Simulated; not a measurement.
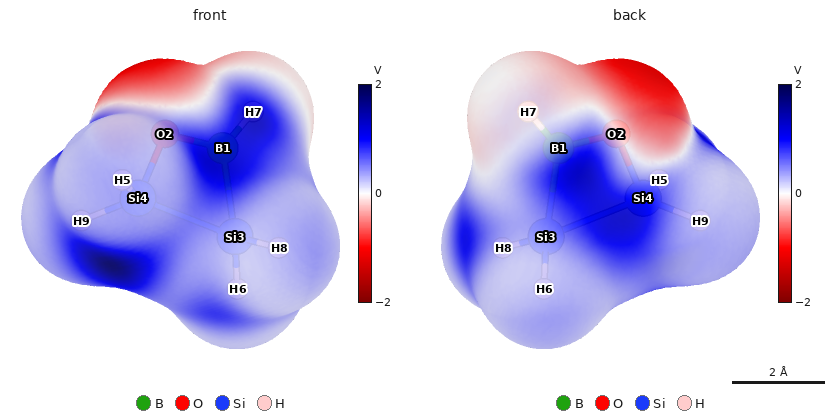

Figure. BH₅OSi₂ (SMILES B1O[SiH2][SiH2]1). The electrostatic potential painted on the density surface at 0.002 e/bohr³, seen from the front and from behind; the colour scale runs from red (negative) to blue (positive).

Geometry: PBE0-D3(BJ)/def2-SVP.

The calculation used an electronic-structure code, isolated molecule in a Gaussian basis; Kohn-Sham density functional theory, functional PBE0.

```yaml
atoms:
  - { symbol: B, position_ang: [-0.7646, -0.1001, -1.4138] }
  - { symbol: O, position_ang: [-1.5351, -0.6398, -0.4370] }
  - { symbol: Si, position_ang: [1.0499, 0.2151, -0.4705] }
  - { symbol: Si, position_ang: [-0.5251, -0.7269, 0.9800] }
  - { symbol: H, position_ang: [-1.1618, 0.0706, 2.0694] }
  - { symbol: H, position_ang: [2.2277, -0.6290, -0.8382] }
  - { symbol: H, position_ang: [-1.2107, 0.0811, -2.5239] }
  - { symbol: H, position_ang: [1.4958, 1.6117, -0.1782] }
  - { symbol: H, position_ang: [-0.4353, -2.1520, 1.4150] }
```

Describe the electrostatic potential map.

Answer. The most negative region (about −1.2 V) lies over O2, the most positive (about +1.7 V) over Si4. O2 is a likely acceptor of a hydrogen bond.

Timing: the run behind this (9 atoms in its input) took 7.2 s of wall time on 2 threads of Arm Neoverse V1. The command was `dft run input.yaml --threads 2 --pin off --max-ram 4350MiB --events-out events.jsonl --progress --plain --runs-dir runs`. The host was shared with other jobs. The program was a development build.
